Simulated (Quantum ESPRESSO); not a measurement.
# CO on Zr(0001), hcp start, 2x2 cell: work function, bands and core levels, part 2 of 5

Wanted: core-level shifts and unfolded surface bands for CO on Zr(0001), hcp start, 2x2 cell.

Quantum ESPRESSO 7.5; DFT, PBE, plane waves, ultrasoft GBRV pseudopotentials, scalar-relativistic.

So far. Step 2 (Projected DOS and spectra): At the Fermi level the DOS is 7.38 states/eV a cell, and on the broadened curves Zr 4d holds 78 % of the total there.

## Step 3: Relaxing the atoms

System of this step: Zr16CO. The cell holds 18 atoms: 1 O, 1 C and 16 Zr. Its edges and angles: a = 6.460 Å, b = 6.460 Å, c = 25.065 Å, α = 90.0°, β = 90.0°, γ = 60.0°. It derives from Zr. How the cell was made: adsorbate; added: CO; site: hcp; coverage 0.25 monolayer; cell: 2x2; on one face. Regions: ad, 2 atoms (1 O and 1 C); L1, 4 atoms (4 Zr); L2, 4 atoms (4 Zr); L3, 4 atoms (4 Zr); rest, 4 atoms (4 Zr). Vacuum lies along c.

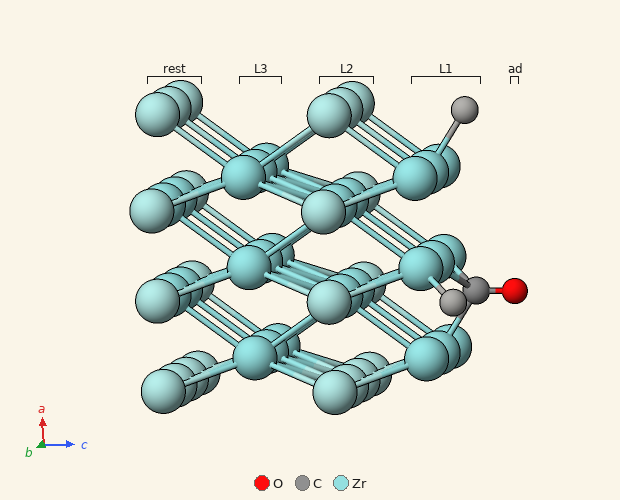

The cell of this step (oxygen red, carbon grey, zirconium light teal). Some periodic images of atoms are drawn too.

The cut or typed positions aren't at rest, and spectra shift with geometry, so the relaxation comes first. 8 atoms are held to stand for the bulk. A dipole correction cancels the field between unlike faces.

relax.in reads:

```
&control
  calculation = 'relax'
  prefix = 'pes'
  outdir = './tmp'
  pseudo_dir = './pp'
  tprnfor = .true.
  nstep = 45
  forc_conv_thr = 0.00117
  tefield = .true.
  dipfield = .true.
/
&system
  ibrav = 0
  nat = 18
  ntyp = 3
  ecutwfc = 40.0
  ecutrho = 200.0
  occupations = 'smearing'
  nbnd = 115
  smearing = 'fd'
  degauss = 0.00367
  edir = 3
  emaxpos = 0.98
  eopreg = 0.04
  eamp = 0.0
/
&electrons
  conv_thr = 1.1e-07
  mixing_beta = 0.3
  electron_maxstep = 120
  mixing_mode = 'local-TF'
/
&ions
/
ATOMIC_SPECIES
O 15.9990 o_pbe_v1.2.uspp.F.UPF
C 12.0110 c_pbe_v1.2.uspp.F.UPF
Zr 91.2240 zr_pbe_v1.uspp.F.UPF
CELL_PARAMETERS angstrom
 6.460000000 0.000000000 0.000000000
 3.230000000 5.594524108 0.000000000
 0.000000000 0.000000000 25.065000000
ATOMIC_POSITIONS crystal
O 0.333711765 0.333333333 0.700777977
C 0.335055465 0.333333333 0.654498304
Zr 0.000000000 0.000000000 0.608617594
Zr 0.500000000 0.000000000 0.608617594
Zr 0.000000000 0.500000000 0.608617594
Zr 0.500000000 0.500000000 0.608617594
Zr 0.833333333 0.333333333 0.505485737
Zr 0.333333333 0.333333333 0.505485737
Zr 0.833333333 0.833333333 0.505485737
Zr 0.333333333 0.833333333 0.505485737
Zr 0.000000000 0.000000000 0.402353880 0 0 0
Zr 0.500000000 0.000000000 0.402353880 0 0 0
Zr 0.000000000 0.500000000 0.402353880 0 0 0
Zr 0.500000000 0.500000000 0.402353880 0 0 0
Zr 0.833333333 0.333333333 0.299222023 0 0 0
Zr 0.333333333 0.333333333 0.299222023 0 0 0
Zr 0.833333333 0.833333333 0.299222023 0 0 0
Zr 0.333333333 0.833333333 0.299222023 0 0 0
K_POINTS automatic
6 6 1 0 0 0
```

Started as:

```console
$ OMP_NUM_THREADS=1 mpirun -n 4 pw.x -nk 4 -in relax.in > relax.out
```

Log:

```text
[banner, memory and clock lines left out]
Program PWSCF v.7.5 starts

          URL

     Presently no symmetry can be used with electric field

     G-vector sticks info

     bravais-lattice index     =            0
     lattice parameter (alat)  =      12.2076  a.u.
     unit-cell volume          =    6113.0786 (a.u.)^3
     number of atoms/cell      =           18
     number of atomic types    =            3
     number of electrons       =       202.00
     number of Kohn-Sham states=          115
     kinetic-energy cutoff     =      40.0000  Ry
     charge density cutoff     =     200.0000  Ry
     scf convergence threshold =      1.1E-07
     mixing beta               =       0.3000
     number of iterations used =            8  local-TF  mixing
     energy convergence thresh.=      1.0E-04
     force convergence thresh. =      1.2E-03
     Exchange-correlation= SLA  PW   PBE  PBE
                           (   1   4   3   4   0   0   0)
     nstep                     =           45

     celldm(1)=  12.207631  celldm(2)=   0.000000  celldm(3)=   0.000000
     celldm(4)=   0.000000  celldm(5)=   0.000000  celldm(6)=   0.000000

     crystal axes: (cart. coord. in units of alat)
               a(1) = (   1.000000   0.000000   0.000000 )
               a(2) = (   0.500000   0.866025   0.000000 )
               a(3) = (   0.000000   0.000000   3.880031 )

     reciprocal axes: (cart. coord. in units 2 pi/alat)
               b(1) = (  1.000000 -0.577350  0.000000 )
               b(2) = (  0.000000  1.154701  0.000000 )
               b(3) = (  0.000000  0.000000  0.257730 )

     PseudoPot. # 1 for O  read from file:
     ./pp/o_pbe_v1.2.uspp.F.UPF
     Pseudo is Ultrasoft + core correction, Zval =  6.0
     Generated by new atomic code, or converted to UPF format
     Using radial grid of  737 points,  5 beta functions with:
                l(1) =   0
                l(2) =   0
                l(3) =   1
[...]
Q(r) pseudized with  8 coefficients,  rinner =    0.900   0.900   0.900
                                                       0.900   0.900

     PseudoPot. # 2 for C  read from file:
     ./pp/c_pbe_v1.2.uspp.F.UPF
     Pseudo is Ultrasoft + core correction, Zval =  4.0
     Generated by new atomic code, or converted to UPF format
     Using radial grid of  721 points,  4 beta functions with:
[...]
Q(r) pseudized with  8 coefficients,  rinner =    1.100   1.100   1.100

     PseudoPot. # 3 for Zr read from file:
     ./pp/zr_pbe_v1.uspp.F.UPF
     Pseudo is Ultrasoft + core correction, Zval = 12.0
     Generated by new atomic code, or converted to UPF format
     Using radial grid of  887 points,  6 beta functions with:
[...]
3.3711   3.4243   3.4897   3.5046   3.6018   3.6544   3.6876   3.8296
     3.9732   4.0262   4.0427

     the Fermi energy is     3.2814 ev

!    total energy              =   -1629.64333693 Ry
[...]
smearing contrib. (-TS)   =      -0.01542395 Ry
     internal energy E=F+TS    =   -1629.62791298 Ry

     The total energy is F=E-TS. E is the sum of the following terms:
     one-electron contribution =  -10544.05233545 Ry
     hartree contribution      =    5274.75686750 Ry
     xc contribution           =    -294.42456350 Ry
     ewald contribution        =    3934.09167850 Ry
     electric field correction =       0.00043996 Ry

     convergence has been achieved in  22 iterations

[...]
Forces acting on atoms (cartesian axes, Ry/au):

[...]
atom   17 type  3   force =     0.00156521    0.00092815    0.01898044
     atom   18 type  3   force =    -0.00156420    0.00087801    0.01897893

     Total force =     0.298604     Total SCF correction =     0.000043
     Energy error            =      7.7E-03 Ry
     Gradient error          =      2.4E-01 Ry/Bohr

     number of scf cycles    =   2
     number of bfgs steps    =   1

     energy             old  =   -1629.6510072474 Ry
     energy             new  =   -1629.6433369317 Ry

     CASE: energy            _new > energy            _old

     new trust radius        =       0.1258964609 bohr
     new conv_thr            =       0.0000001100 Ry

ATOMIC_POSITIONS (crystal)
[...]
Zr               0.8334240295        0.8334234848        0.5056768658
Zr               0.3331532673        0.8334238052        0.5056780205
[...]
Zr               0.8333333330        0.8333333330        0.2992220230    0   0   0
Zr               0.3333333330        0.8333333330        0.2992220230    0   0   0

     XML data file
     NEW-OLD atomic charge density approx. for the potential

     Check: negative core charge=   -0.000001

[...]
per-process dynamical memory:   632.5 Mb

     Self-consistent Calculation

[...]
ethr =  7.13E-05,  avg # of iterations =  1.0

     negative rho (up, down):  9.633E-01 0.000E+00

     Adding external electric field

     Computed dipole along edir(3) :
        Dipole               -0.4423 Ry au,         -1.1241 Debye
        Dipole field         -0.0009 Ry au,

        Potential amp.        0.0827 Ry
        Total length         45.4713 bohr

     total energy              =   -1629.67032957 Ry
     estimated scf accuracy    <       0.01265732 Ry

     iteration #  3     ecut=    40.00 Ry     beta= 0.30
     Davidson diagonalization with overlap
     ethr =  6.27E-06,  avg # of iterations =  1.2

     negative rho (up, down):  9.630E-01 0.000E+00

     Adding external electric field

     Computed dipole along edir(3) :
        Dipole               -0.4149 Ry au,         -1.0546 Debye
        Dipole field         -0.0009 Ry au,

        Potential amp.        0.0776 Ry
        Total length         45.4713 bohr

     total energy              =   -1629.66874681 Ry
     estimated scf accuracy    <       0.00592514 Ry

     iteration #  4     ecut=    40.00 Ry     beta= 0.30
     Davidson diagonalization with overlap
```

Elapsed: 40 min, on 4 MPI ranks of Arm Neoverse V2, shared host.

The run was cut off at its time limit.

(Part 2 of 5 ends here.)

[Logs are printed without paths, hosts, clocks, repeated set-up lines and the standing remarks that a program may print on its own settings, such as how far it seeks lower states.]

[Hosts, paths, dates, database ids (printed as entryN), source tags and the programs' standing remarks are cut or masked in the printed files.]

[Maps of the electrostatic potential energy from the unnamed code leave out the sawtooth potential of an applied field or a dipole correction, so their vacuum need not be flat; work functions include it.]
